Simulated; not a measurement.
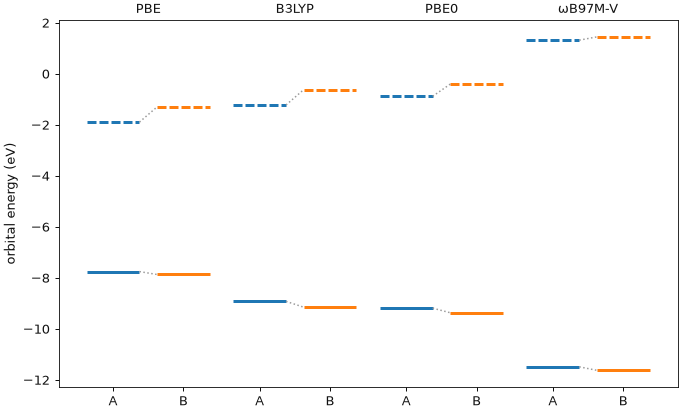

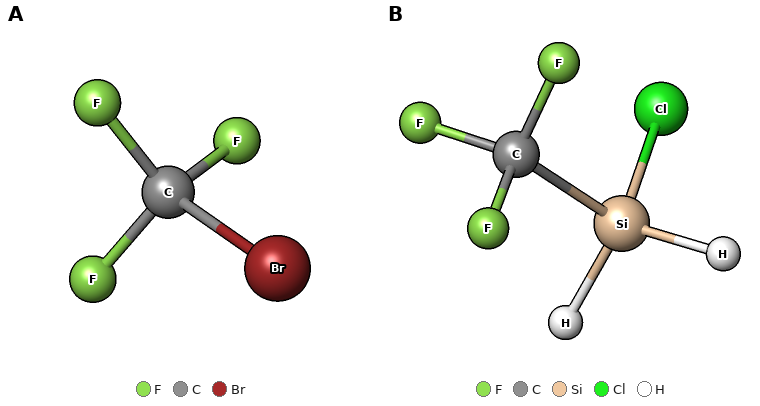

One change: A, CBrF₃ (SMILES FC(F)(F)Br), becomes B, CH₂ClF₃Si (SMILES FC(F)(F)[SiH2]Cl). Br on C is replaced by SiH₂Cl (bound through Si). HOMO (solid) and LUMO (dashed) computed in def2-TZVPP at PBE0-D4/def2-TZVP geometries, both minima by their frequencies, gas phase. Empty levels above zero depend strongly on the basis.

> What does the change do to HOMO and LUMO?

PBE: the HOMO falls by 0.11 eV, the LUMO rises by 0.59 eV, and the separation goes from 5.86 to 6.57 eV. B3LYP: the HOMO falls by 0.23 eV, the LUMO rises by 0.60 eV, and the separation goes from 7.70 to 8.53 eV. PBE0: the HOMO falls by 0.18 eV, the LUMO rises by 0.48 eV, and the separation goes from 8.31 to 8.96 eV. ωB97M-V: the HOMO falls by 0.14 eV, the LUMO rises by 0.13 eV, and the separation goes from 12.80 to 13.07 eV.

> Do the functionals agree on the effect?

They agree on the direction for both levels; the HOMO shift lies between −0.23 and −0.11 eV and the LUMO shift between 0.13 and 0.60 eV, while the separations themselves differ by up to 6.9 eV between functionals.
